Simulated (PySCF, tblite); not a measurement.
**C3H9BGe: geometry, infrared bands, NMR shifts and spin-spin couplings**

Wanted: the infrared bands, NMR shifts and spin-spin couplings of C3H9BGe (`BC/C=[CH]\[GeH3]`), by calculation.

The runs use tblite 0.8.0 and PySCF 2.14.0, with density-fitted response routines of our own; the level of theory stands in each step. All values are computed, except where a source is named. Atoms count from 0, in the outputs and in this text.

### 1 The molecule as given

14 atoms, charge 0, multiplicity 1; geometry from: force field or distance geometry start.

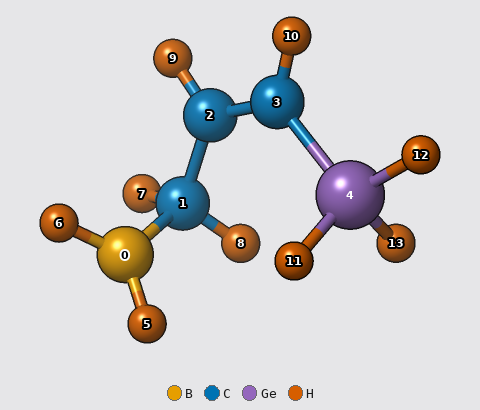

The starting geometry (boron amber, carbon blue, germanium purple, hydrogen orange), atoms numbered.

### 2 Optimising the geometry with GFN2-xTB

Job settings and geometry (Å):

```
{"job": {"kind": "relax", "xc": "GFN2-xTB", "basis": "xTB"}, "charge": 0, "multiplicity": 1}
B     -1.458100    -1.230100     0.570600
C     -1.299400    -0.078300    -0.530700
C     -0.617000     1.124100     0.076500
C      0.697800     1.248800     0.257700
Ge     1.977600    -0.131700    -0.188800
H     -0.994200    -2.293500     0.389900
H     -2.079400    -1.014500     1.555500
H     -2.301500     0.208100    -0.868400
H     -0.722000    -0.465200    -1.395200
H     -1.262400     1.963500     0.361000
H      1.083900     2.155400     0.698000
H      1.675100    -1.423800     0.609200
H      3.400800     0.366800     0.159800
H      1.898100    -0.430000    -1.717300
```

On the command line:

```console
$ OMP_NUM_THREADS=1 python probes_run.py task.json out
```

The driver reads the jobs from task.json and runs them one after another.

The log of the run:

```text
step      E/eV     max force
  0    -383.73566    0.750
  1    -383.77128    0.624
  2    -383.81710    0.435
  3    -383.82567    0.378
  4    -383.83372    0.187
  5    -383.83678    0.165
  6    -383.83947    0.155
  7    -383.84195    0.151
  8    -383.84467    0.149
  9    -383.84679    0.127
 10    -383.84848    0.097
 11    -383.84985    0.087
 12    -383.85099    0.082
 13    -383.85175    0.080
 14    -383.85229    0.064
 15    -383.85293    0.084
 16    -383.85408    0.133
 17    -383.85584    0.160
 18    -383.85770    0.128
 19    -383.85890    0.075
 20    -383.85950    0.070
 21    -383.86000    0.079
 22    -383.86081    0.109
 23    -383.86180    0.113
 24    -383.86268    0.084
 25    -383.86328    0.066
 26    -383.86386    0.075
 27    -383.86448    0.087
 28    -383.86517    0.080
 29    -383.86595    0.078
 30    -383.86696    0.096
 31    -383.86836    0.120
 32    -383.87027    0.125
 33    -383.87229    0.110
 34    -383.87411    0.123
 35    -383.87597    0.113
 36    -383.87744    0.121
 37    -383.87831    0.128
 38    -383.87949    0.107
 39    -383.88165    0.077
 40    -383.88439    0.099
 41    -383.88712    0.123
 42    -383.88863    0.119
 43    -383.89039    0.112
 44    -383.89261    0.125
 45    -383.89542    0.139
 46    -383.89781    0.233
 47    -383.90041    0.157
 48    -383.90218    0.132
 49    -383.90442    0.109
 50    -383.90563    0.114
 51    -383.90750    0.090
 52    -383.90841    0.080
 53    -383.90913    0.106
 54    -383.90984    0.075
 55    -383.91082    0.081
 56    -383.91161    0.077
 57    -383.91235    0.085
 58    -383.91285    0.059
 59    -383.91315    0.046
 60    -383.91338    0.040
 61    -383.91361    0.040
 62    -383.91385    0.035
 63    -383.91406    0.033
 64    -383.91422    0.026
 65    -383.91434    0.024
 66    -383.91440    0.017
 67    -383.91443    0.015
 68    -383.91446    0.018
 69    -383.91452    0.033
 70    -383.91460    0.040
 71    -383.91468    0.028
 72    -383.91472    0.019
 73    -383.91474    0.015
 74    -383.91476    0.017
 75    -383.91479    0.020
 76    -383.91483    0.017
 77    -383.91486    0.012
 78    -383.91488    0.011
 79    -383.91490    0.011
 80    -383.91492    0.010
 81    -383.91495    0.011
 82    -383.91497    0.011
 83    -383.91499    0.009
```

Step by step: (not every step is listed)

```csv
step,energy from step 0 (eV),largest force (eV/Å)
0,0.0000,0.7496
1,-0.0356,0.6240
2,-0.0814,0.4349
3,-0.0900,0.3782
4,-0.0981,0.1865
5,-0.1011,0.1649
6,-0.1038,0.1549
7,-0.1063,0.1511
8,-0.1090,0.1489
15,-0.1173,0.0844
22,-0.1252,0.1090
29,-0.1303,0.0777
36,-0.1418,0.1215
43,-0.1547,0.1117
50,-0.1700,0.1139
57,-0.1767,0.0847
64,-0.1786,0.0260
71,-0.1790,0.0284
78,-0.1792,0.0108
79,-0.1792,0.0114
80,-0.1793,0.0105
81,-0.1793,0.0108
82,-0.1793,0.0106
83,-0.1793,0.0093
```

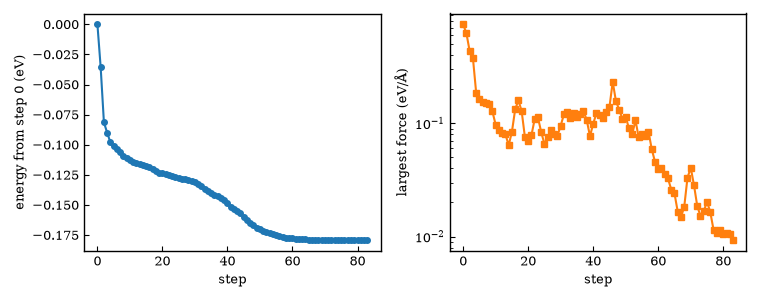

Energy and force, step by step.

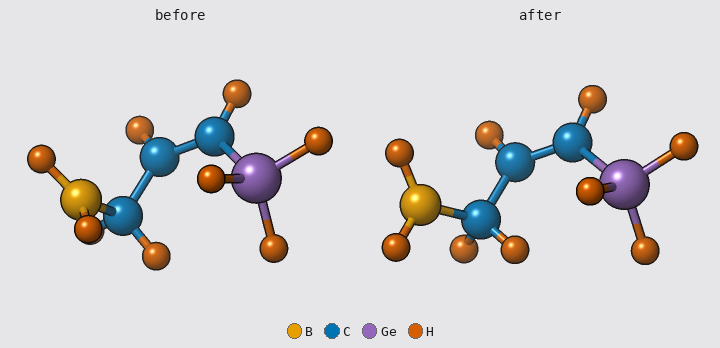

The geometry before (left) and after (right).

Close pairs (by a distance rule), those that changed most:

```csv
bond,before (Å),after (Å),change (Å)
Ge4–H13,1.559,1.499,-0.060
Ge4–H12,1.548,1.495,-0.053
Ge4–H11,1.548,1.498,-0.051
B0–C1,1.601,1.572,-0.029
C1–C2,1.510,1.489,-0.021
B0–H6,1.184,1.169,-0.016
C1–H8,1.109,1.096,-0.013
C2–H9,1.096,1.085,-0.011
```

The next job starts from the end point, and lists it.

### 3 Vibrational analysis with GFN2-xTB

Job settings and geometry (Å):

```
{"job": {"kind": "ir", "xc": "GFN2-xTB", "basis": "xTB"}, "charge": 0, "multiplicity": 1}
B     -1.857429    -1.191382     0.637665
C     -1.175021    -0.237061    -0.408876
C     -0.583148     1.008881     0.151172
C      0.719659     1.242510     0.253296
Ge     2.125238     0.034036    -0.326846
H     -2.204307    -2.251419     0.286985
H     -2.039499    -0.850681     1.740513
H     -1.947443     0.028989    -1.140693
H     -0.408071    -0.783785    -0.969695
H     -1.297804     1.738162     0.519109
H      1.046621     2.170862     0.705153
H      2.039592    -1.315475     0.317171
H      3.460687     0.609446     0.020150
H      2.120245    -0.203554    -1.807270
```

The log of the run:

```text
mode    cm-1     km/mol
  1      41.2      0.02
  2     102.0      0.69
  3     121.5      1.67
  4     175.2      0.74
  5     212.0      0.86
  6     364.2      2.80
  7     417.6      9.13
  8     506.1     86.56
  9     534.7     89.63
 10     590.3     13.59
 11     671.1     56.72
 12     731.6     73.38
 13     792.0    424.97
 14     800.8     15.93
 15     861.6    111.57
 16     870.5    151.28
 17     876.4    161.04
 18     934.4      0.75
 19     958.8     14.02
 20    1043.0      5.29
 21    1095.7     30.13
 22    1189.2     46.37
 23    1217.8     29.92
 24    1241.3     44.36
 25    1321.4      7.68
 26    1411.7     18.25
 27    1665.3     71.91
 28    1965.6    184.12
 29    2038.3    489.38
 30    2066.0    464.45
 31    2643.3     98.41
 32    2680.5    120.02
 33    2909.5     30.20
 34    2927.2     24.49
 35    3008.7     40.91
 36    3027.1     80.02
```

The strongest bands and the atoms that carry them (share of the mass-weighted mode):

```csv
cm⁻¹,km/mol,atoms
792,425.0,"H12 33 %, H11 31 %, H13 31 %"
862,111.6,"H12 23 %, H6 15 %, B0 13 %, H11 13 %"
870,151.3,"H13 28 %, H12 26 %, H6 10 %"
876,161.0,"H11 42 %, H13 28 %, H12 16 %"
1966,184.1,"H13 46 %, H11 33 %, H12 20 %"
2038,489.4,"H11 51 %, H13 46 %"
2066,464.4,"H12 77 %, H11 15 %"
2680,120.0,"H6 53 %, H5 35 %, B0 11 %"
```

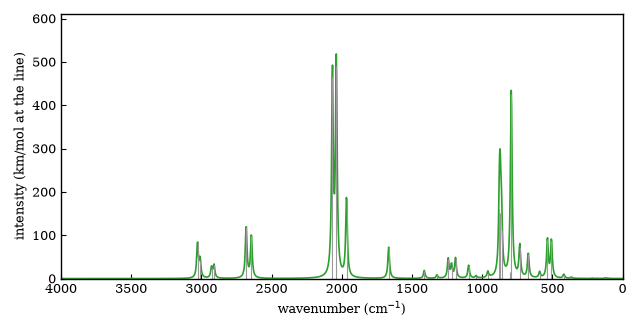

The infrared spectrum from these modes, unscaled. Lines are broadened to a width of 14 cm⁻¹ (Lorentzian).

### 4 Shielding tensors: PBE0/pcSseg-1

The job, as its differences from that of step 3:

```diff
@@ -1,2 +1,2 @@
-{"job": {"kind": "ir", "xc": "GFN2-xTB", "basis": "xTB"}, "charge": 0, "multiplicity": 1}
+{"job": {"kind": "nmr", "xc": "PBE0", "basis": "pcSseg-1"}, "charge": 0, "multiplicity": 1}
 B     -1.857429    -1.191382     0.637665
```

Level: GIAO PBE0/pcSseg-1 NMR shielding, non-relativistic, gas phase.

The log of the run:

```text
coarse grid: 50384 points
cycle   1  E = -2220.7664095070  dE = -3.719e-01  |g| = 8.867e-01  |ddm| = 3.324e+00
cycle   2  E = -2220.7481785359  dE =  1.823e-02  |g| = 8.820e-01  |ddm| = 9.062e-01
cycle   3  E = -2220.8312365505  dE = -8.306e-02  |g| = 8.133e-02  |ddm| = 5.727e-01
cycle   4  E = -2220.8322952601  dE = -1.059e-03  |g| = 2.311e-02  |ddm| = 8.532e-02
cycle   5  E = -2220.8324356240  dE = -1.404e-04  |g| = 6.229e-03  |ddm| = 2.689e-02
cycle   6  E = -2220.8324433393  dE = -7.715e-06  |g| = 2.885e-03  |ddm| = 7.496e-03
final grid: 106224 points
cycle   7  E = -2220.8324644729  dE =  4.040e-06  |g| = 4.911e-03  |ddm| = 6.218e-03
cycle   8  E = -2220.8324509626  dE =  1.351e-05  |g| = 8.742e-03  |ddm| = 1.059e-02
cycle   9  E = -2220.8324706543  dE = -1.969e-05  |g| = 4.030e-04  |ddm| = 6.851e-03
cycle  10  E = -2220.8324706979  dE = -4.357e-08  |g| = 2.838e-05  |ddm| = 4.125e-04
cycle  11  E = -2220.8324706981  dE = -1.946e-10  |g| = 4.036e-06  |ddm| = 2.795e-05
converged SCF energy = -2220.8324706981

GIAO shielding tensors (ppm)
atom      isotropic    diamagn.    paramagn.     s11        s22        s33       span
  0 B        9.246     191.496    -182.249    -67.728    -34.348    129.815    197.543
  1 C      141.639     253.017    -111.378    115.902    148.979    160.035     44.133
  2 C       26.216     256.493    -230.277   -101.682     26.415    153.915    255.597
  3 C       66.872     258.683    -191.810    -35.575     75.108    161.084    196.659
  4 Ge    1605.513    2755.629   -1150.116   1553.019   1567.555   1695.965    142.946
  5 H       23.629      29.404      -5.775     15.786     26.649     28.451     12.665
  6 H       23.790      29.490      -5.700     15.221     27.290     28.857     13.636
  7 H       29.273      29.885      -0.612     24.379     28.586     34.853     10.474
  8 H       28.841      32.809      -3.968     23.431     29.904     33.188      9.758
  9 H       24.281      31.690      -7.410     22.500     23.446     26.897      4.397
 10 H       25.968      31.565      -5.597     23.079     26.761     28.063      4.984
 11 H       28.101      29.569      -1.468     21.538     23.615     39.149     17.612
 12 H       28.179      28.870      -0.690     21.735     22.783     40.021     18.286
 13 H       27.794      29.132      -1.338     21.288     22.983     39.112     17.824
```

Run time: 17 s. Hardware: 1 thread of Arm Neoverse V2, shared host; peak memory 0.67 GiB.

The references, computed at this level on geometries of the same kind, shield at (ppm): 1H TMS 31.72, 13C TMS 186.9, 11B BF3·OEt2 100.1, 73Ge GeMe4 1331. Their shielding less the atom's gives the shift. The references are single molecules in the gas phase. Atoms listed in one row are averaged.

```csv
atoms,environment,σ (ppm),δ (ppm)
C2,alkene CH,26.2,160.7
C3,alkene CH,66.9,120.1
C1,allylic sp3 CH2 bonded to B,141.6,45.3
"H5, H6",hydrogen on a boron bonded to C,23.71,8.01
H9,hydrogen on an alkene CH,24.28,7.44
H10,hydrogen on an alkene CH,25.97,5.75
"H11, H12, H13",hydrogen on a germanium bonded to C,28.02,3.69
"H7, H8",hydrogen on an allylic sp3 CH2 bonded to B,29.06,2.66
B0,"boron bonded to C, 2 H",9.2,90.8
Ge4,"germanium bonded to C, 3 H",1606,-275
```

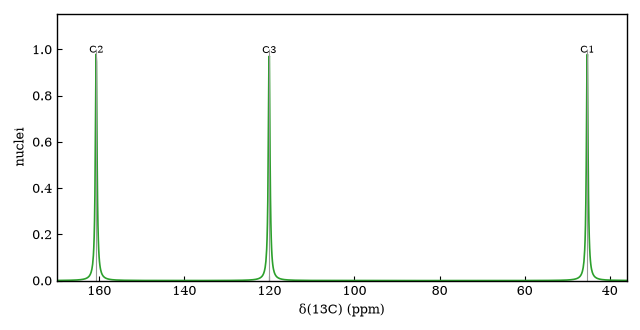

13C lines at the computed shifts, without couplings. Lines are broadened to a width of 0.46 ppm (Lorentzian).

Charges from the same density, by scheme (e):

```csv
atoms,Mulliken,IAO,Hirshfeld,ESP fit
B0,0.21,0.09,0.18,0.38
C1,-0.44,-0.41,-0.14,-0.01
C2,-0.09,-0.10,-0.03,-0.20
C3,-0.45,-0.42,-0.15,-0.32
Ge4,0.28,0.46,0.29,0.29
```

ESP fit charges:

B0 0.38; C1 -0.01; C2 -0.20; C3 -0.32; Ge4 0.29; H5 -0.16; H6 -0.14; H7 0.06; H8 0.02; H9 0.13; H10 0.16; H11 -0.06; H12 -0.07; H13 -0.07

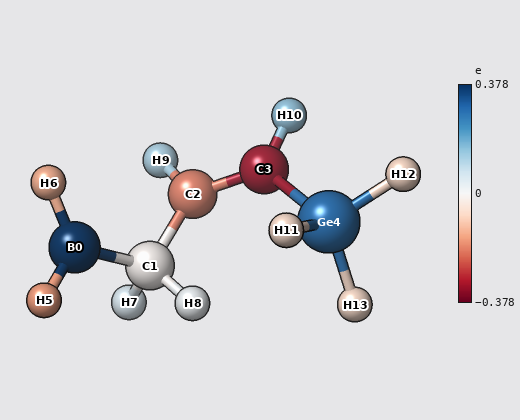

ESP fit charges, as colours on the atoms.

Mayer bond orders: B0–C1 0.98, C1–C2 1.05, C2–C3 1.91, C3–Ge4 0.89.

### 5 Spin-spin couplings: B3LYP/pcSseg-1+pcJ-1

The job, as its differences from that of step 4:

```diff
@@ -1,2 +1,2 @@
-{"job": {"kind": "nmr", "xc": "PBE0", "basis": "pcSseg-1"}, "charge": 0, "multiplicity": 1}
+{"job": {"kind": "j", "xc": "B3LYP", "basis": "pcJ-1"}, "charge": 0, "multiplicity": 1}
 B     -1.857429    -1.191382     0.637665
```

With the program's defaults for keys left out, this is: B3LYP/pcJ-1 Ge:pcSseg-1 indirect spin-spin coupling, non-relativistic, gas phase.

The log of the run:

```text
coarse grid: 50384 points
cycle   1  E = -2221.2951100908  dE = -4.142e-01  |g| = 9.737e-01  |ddm| = 3.110e+00
cycle   2  E = -2221.2552735633  dE =  3.984e-02  |g| = 1.031e+00  |ddm| = 1.051e+00
cycle   3  E = -2221.3771918111  dE = -1.219e-01  |g| = 9.843e-02  |ddm| = 7.024e-01
cycle   4  E = -2221.3789627468  dE = -1.771e-03  |g| = 3.519e-02  |ddm| = 1.139e-01
cycle   5  E = -2221.3792779489  dE = -3.152e-04  |g| = 8.103e-03  |ddm| = 3.730e-02
cycle   6  E = -2221.3792901444  dE = -1.220e-05  |g| = 4.134e-03  |ddm| = 9.802e-03
cycle   7  E = -2221.3792943619  dE = -4.217e-06  |g| = 5.409e-04  |ddm| = 3.193e-03
final grid: 106224 points
cycle   8  E = -2221.3793020495  dE =  5.249e-09  |g| = 7.540e-04  |ddm| = 1.774e-03
cycle   9  E = -2221.3793017844  dE =  2.651e-07  |g| = 1.297e-03  |ddm| = 1.379e-03
cycle  10  E = -2221.3793021728  dE = -3.884e-07  |g| = 1.547e-04  |ddm| = 9.430e-04
cycle  11  E = -2221.3793021783  dE = -5.457e-09  |g| = 1.820e-05  |ddm| = 1.328e-04
cycle  12  E = -2221.3793021783  dE = -6.412e-11  |g| = 2.337e-06  |ddm| = 1.622e-05
converged SCF energy = -2221.3793021783

Indirect spin-spin couplings (Hz)
  i      j    bonds     total        FC       PSO       DSO        SD
  0 B    1 C    1     46.082    48.346    -2.678     0.176     0.239
  0 B    2 C    2     -3.689    -3.517    -0.079     0.012    -0.105
  0 B    3 C    3      3.995     3.863     0.113    -0.027     0.046
  0 B    5 H    1    132.649   133.627    -1.920     0.365     0.578
  0 B    6 H    1    134.649   135.620    -1.966     0.394     0.601
  0 B    7 H    2     -6.512    -6.690     0.143    -0.242     0.277
  0 B    8 H    2     -4.907    -4.738    -0.091    -0.196     0.118
  0 B    9 H    3      2.063     2.255    -0.054    -0.116    -0.022
  0 B   10 H    4     -1.948    -1.927     0.304    -0.327     0.002
  0 B   11 H    5      1.330     1.107    -0.037     0.248     0.012
  0 B   12 H    5     -0.439    -0.095     0.208    -0.549    -0.003
  0 B   13 H    5      0.955     1.031     0.141    -0.212    -0.005
  1 C    2 C    1     42.330    43.735    -1.630     0.226         -
  1 C    3 C    2      2.201     2.634    -0.442     0.009         -
  1 C    5 H    2      4.914     5.336    -0.310    -0.112         -
  1 C    6 H    2      4.245     4.655    -0.286    -0.124         -
  1 C    7 H    1    119.791   117.338     1.618     0.836         -
  1 C    8 H    1    123.074   120.747     1.349     0.978         -
  1 C    9 H    2      7.215     7.362     0.068    -0.216         -
  1 C   10 H    3     13.208    13.268     0.373    -0.433         -
  1 C   11 H    4     -0.423    -0.494    -0.051     0.123         -
  1 C   12 H    4      2.427     2.906     0.198    -0.678         -
  1 C   13 H    4     -0.414    -0.427    -0.036     0.049         -
  2 C    3 C    1     73.239    82.911    -9.928     0.256         -
  2 C    5 H    3      8.258     8.240     0.275    -0.258         -
  2 C    6 H    3      6.400     6.252    -0.005     0.153         -
  2 C    7 H    2     -7.609    -7.543    -0.006    -0.060         -
  2 C    8 H    2     -3.066    -2.853    -0.228     0.016         -
  2 C    9 H    1    160.172   159.230     0.041     0.901         -
  2 C   10 H    2     -3.545    -1.777    -1.476    -0.292         -
  2 C   11 H    3      1.202     1.470    -0.046    -0.222         -
  2 C   12 H    3      6.184     6.642     0.266    -0.723         -
  2 C   13 H    3      1.407     1.687    -0.025    -0.255         -
  3 C    5 H    4      0.615     0.591     0.207    -0.184         -
  3 C    7 H    3      7.919     7.951     0.260    -0.292         -
  3 C    8 H    3      7.599     7.807    -0.445     0.237         -
  3 C    9 H    2      1.662     3.201    -1.247    -0.291         -
  3 C   10 H    1    161.160   159.609     0.396     1.156         -
  3 C   11 H    2      4.406     4.993     0.101    -0.687         -
  3 C   12 H    2      9.640    10.211     0.019    -0.589         -
  3 C   13 H    2      4.239     4.817     0.109    -0.687         -
  5 H    6 H    2      5.658     5.850     1.978    -2.170         -
  5 H    7 H    3      0.154     0.122     0.627    -0.596         -
  5 H    8 H    3      3.537     3.379     0.213    -0.055         -
  5 H    9 H    4     -0.238    -0.209     1.118    -1.147         -
  5 H   11 H    6      0.619     0.155    -0.082     0.546         -
  5 H   12 H    6     -0.878    -0.006     0.586    -1.458         -
  5 H   13 H    6      0.551     0.636     0.269    -0.353         -
  6 H    7 H    3      0.128     0.139     1.457    -1.469         -
  6 H    8 H    3      4.383     4.331     1.663    -1.612         -
  6 H   11 H    6      0.419     0.043    -0.031     0.407         -
  6 H   12 H    6     -0.583     0.197     0.495    -1.275         -
  6 H   13 H    6     -0.292     0.156     0.589    -1.037         -
  7 H    8 H    2    -20.058   -20.641     2.249    -1.666         -
  7 H    9 H    3      5.610     5.519     0.355    -0.263         -
  7 H   10 H    4     -2.178    -2.190     1.541    -1.530         -
  7 H   11 H    5      0.408     0.512     0.851    -0.956         -
  7 H   12 H    5     -1.221    -0.004     0.967    -2.184         -
  7 H   13 H    5      1.598     1.412     0.243    -0.057         -
  8 H    9 H    3     11.962    11.826     2.705    -2.570         -
  8 H   10 H    4     -0.496    -0.343     1.555    -1.708         -
  8 H   11 H    5      1.763     1.128    -1.197     1.832         -
  8 H   12 H    5     -3.141    -0.314     0.760    -3.587         -
  8 H   13 H    5      0.285    -0.561    -1.448     2.294         -
  9 H   10 H    3     13.342    13.434    -0.027    -0.066         -
  9 H   11 H    4     -1.329    -0.844     1.103    -1.589         -
  9 H   13 H    4     -1.492    -0.967     1.093    -1.618         -
 10 H   11 H    3      3.042     4.886     1.343    -3.187         -
 10 H   12 H    3      1.857     1.843    -0.054     0.068         -
 10 H   13 H    3      2.606     4.367     1.289    -3.050         -
 11 H   12 H    2      3.784     7.074     1.168    -4.458         -
 11 H   13 H    2      3.458     6.565     1.085    -4.193         -
 12 H   13 H    2      2.899     6.137     1.165    -4.404         -
```

Wall time 54 s (1 thread of Arm Neoverse V2, shared host); peak memory 0.96 GiB.

A choice of the couplings up to four bonds, sorted by the number of bonds, with means over like pairs; isotopes 11B, 13C, 1H:

```csv
pair,bonds,J (Hz),Fermi contact (Hz),dihedral (°)
C3–H10,1,161.2,159.6,–
C2–H9,1,160.2,159.2,–
B0–H5,1,133.6,134.6,–
C1–H7,1,121.4,119.0,–
C2–C3,1,73.2,82.9,–
B0–C1,1,46.1,48.3,–
C1–C2,1,42.3,43.7,–
H7–H8,2,-20.1,-20.6,–
C1–H9,2,7.2,7.4,–
C3–H11,2,6.1,6.7,–
B0–H7,2,-5.7,-5.7,–
H5–H6,2,5.7,5.8,–
C2–H7,2,-5.3,-5.2,–
C1–H5,2,4.6,5.0,–
B0–C2,2,-3.7,-3.5,–
C2–H10,2,-3.5,-1.8,–
H9–H10,3,13.3,13.4,0
C1–H10,3,13.2,13.3,-178
H7–H9,3,8.8,8.7,–
C3–H7,3,7.8,7.9,–
C2–H5,3,7.3,7.2,–
B0–C3,3,4.0,3.9,109
C2–H11,3,2.9,3.3,–
H10–H11,3,2.5,3.7,–
B0–H9,3,2.1,2.3,-69
B0–H10,4,-1.9,-1.9,–
H7–H10,4,-1.3,-1.3,–
```

The spin-dipole term was solved for some atoms only; pairs without it lack that part.

The response was solved for the nuclei of B, C, H alone, so couplings that need other nuclei can be missing.

Quadrupole couplings from the field gradients of the same density:

```csv
atom,isotope,eQq/h (MHz),η
B0,11B,6.037,0.04
Ge4,73Ge,-5.007,0.24
```

Joined with the shifts from before (PBE0/pcSseg-1, unscaled), the couplings predict the line list below for 300 MHz. Couplings to quadrupolar nuclei are left out.

1H NMR δ 8.01 (br, 2H), 7.44 (dt, J = 13.3, 8.8 Hz, 1H), 5.75 (dqt, J = 13.3, 2.5, 1.3 Hz, 1H), 3.69 (d, J = 2.5 Hz, 3H), 2.66 (m, 2H).

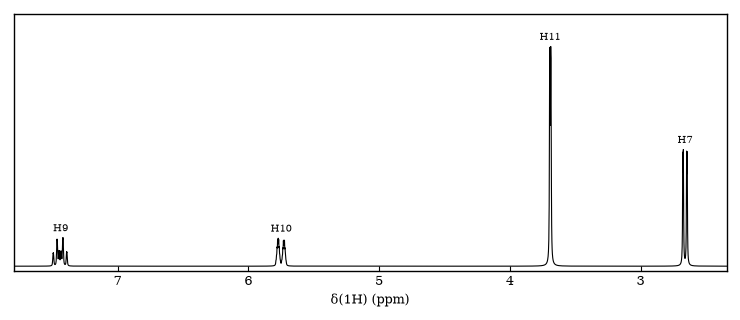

Simulated proton spectrum at 300 MHz, by exact diagonalisation of each spin system; lines 1.2 Hz wide, exchangeable protons uncoupled, protons on B, Al or Ga left out.

### 6 What came out

| quantity | value |
| --- | --- |
| strongest single infrared mode (GFN2-xTB) | 2038 cm⁻¹, 489 km/mol |
| zero-point energy (GFN2-xTB) | 62.9 kcal/mol |
| 13C shifts against TMS (PBE0/pcSseg-1) | 160.7, 120.1, 45.3 ppm |
| 1H shifts against TMS (PBE0/pcSseg-1, means over atoms taken as alike) | 8.01, 7.44, 5.75, 3.69, 2.66 ppm |
| 11B shifts against BF3·OEt2 (PBE0/pcSseg-1) | 90.8 ppm |
| 73Ge shifts against GeMe4 (PBE0/pcSseg-1) | -275 ppm |
| largest coupling of the table (B3LYP/pcSseg-1+pcJ-1) | 1J(C,H) C3–H10, 161.2 Hz |

Over 83 steps the energy fell by 0.179 eV; of the close pairs, Ge4–H13 changed most, 1.559 to 1.499 Å. No mode is imaginary among the 36: a minimum at this level. The strongest single mode, at 2038 cm⁻¹, moves mainly H11 and H13. GFN2-xTB is a fitted tight-binding method: band positions and strengths are rough. Its intensities can rank the bands wrongly. At PBE0/pcSseg-1: Shielding is most anisotropic at C2 (span 256 ppm, paramagnetic term -230 ppm). Of the pairs tabulated at B3LYP/pcSseg-1+pcJ-1, C3–H10 couples most strongly (161.2 Hz; Fermi contact 159.6 Hz). Couplings across rotatable bonds belong to this one conformer; where others are populated, the observed values are averages. Spin-orbit coupling is left out, which matters for shieldings and couplings at and beside the heavy atoms.
